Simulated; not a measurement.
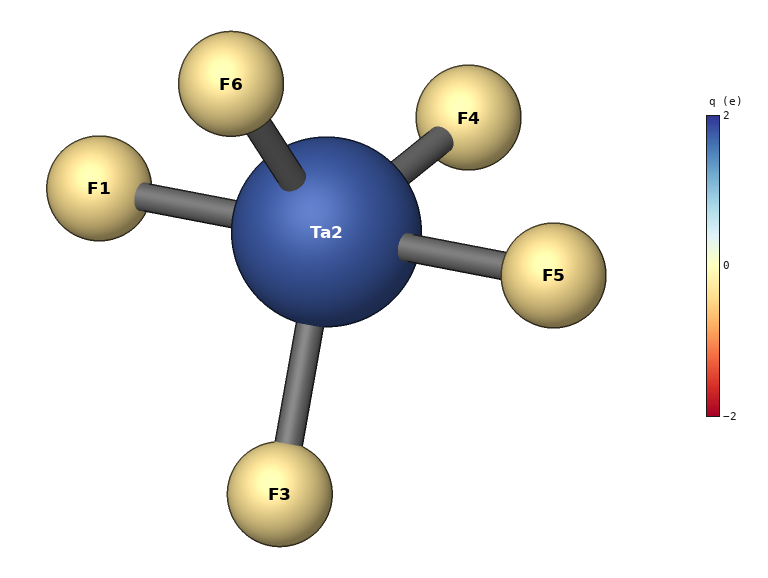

Atoms are coloured by their Mulliken charges. Charge 0, singlet. The geometry was computed by an optimisation with PBE0-D4/def2-TZVP. Level of theory: RKS PBE0-D4/def2-TZVP, core potentials on Ta.

Give the Mulliken charges atom by atom.

| atom | value (e) |
| --- | --- |
| F1 | −0.37 |
| Ta2 | 1.75 |
| F3 | −0.34 |
| F4 | −0.34 |
| F5 | −0.37 |
| F6 | −0.34 |

Mulliken values depend strongly on the basis set and can even reverse the polarity of a bond.

A run of the PBE0-D4/def2-TZVP vibrational analysis behind this (6 atoms in its input) took 55 s of wall time on 4 threads of Intel Xeon Platinum 8488C. The host was shared, and the program was a development build.
